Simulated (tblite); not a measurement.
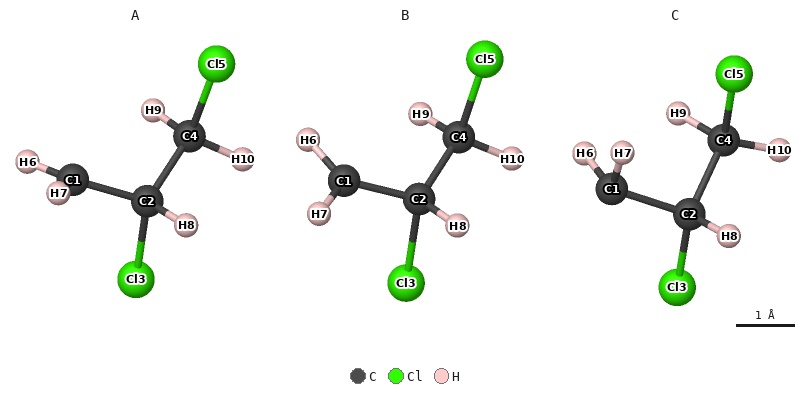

3 geometries from one relaxation of C3H5Cl2 (multiplicity 2), in shuffled order. The picture is a ball-and-stick view, seen at a tilt.

Method: GFN2-xTB geometry optimisation, gas phase (tblite). 

Q: Order the frames from highest to lowest energy.

A: C, A, B. They are steps 0, 25, 64, at +82.6 kJ/mol, +8.15 kJ/mol relative to the last. After 64 geometry steps the energy has fallen by 82.6 kJ/mol. The largest move after the best rigid fit is that of H7, 1.20 Å. Largest moves by element: H 1.20 Å, Cl 0.57 Å, C 0.31 Å. Near-neighbour distances that change, for instance: C2–Cl3 1.744 → 1.931 Å, C1–C2 1.537 → 1.425 Å, C2–H8 1.139 → 1.089 Å, C1–H6 1.108 → 1.074 Å. Among the angles between lasting bonds that change: C2–C1–H6 104.3° → 120.5°, C1–C2–C4 104.6° → 116.4°, C2–C1–H7 109.7° → 120.4°. The run took 0.25 s on 1 thread of Arm Neoverse V2, on a shared host.
